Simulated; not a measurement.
# Band line-up in BN on SnS₂

One sheet of BN on one of SnS₂, 9 cells of the first on 4 of the second, each strained by 1.02 %. The atoms are relaxed. Colours show on which sheet each state lies. Wave vectors are those of the upper sheet's zone, so the lower sheet's bands appear as copies of varying weight. Taken from a PBE calculation by the program (a plane-wave cutoff of 420 eV and 6 × 6 × 1 k-points). Zero is the highest filled state on the path.

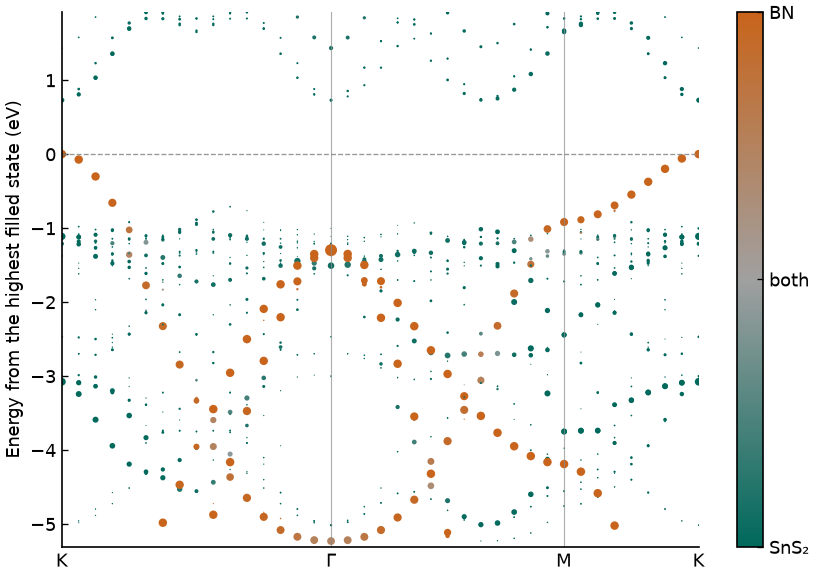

The highest filled state on the path lies mostly on BN; the lowest empty one lies mostly on SnS₂. The gap between them is 0.72 eV, which PBE as a rule makes too small. Electrons would gather on SnS₂ and holes on BN: a type-II line-up. The functional's gap error differs between the two materials, which can move close edges past each other. Spin–orbit coupling is left out; with Sn it would split and shift some states.

Cost of the run (SCF, states at listed k-points and DOS, PBE, Sn4B9S8N9, 30 atoms, k-mesh 6×6×1, cutoff 420 eV): 4.4 min of wall time on 4 threads of Arm Neoverse V1, shared host.
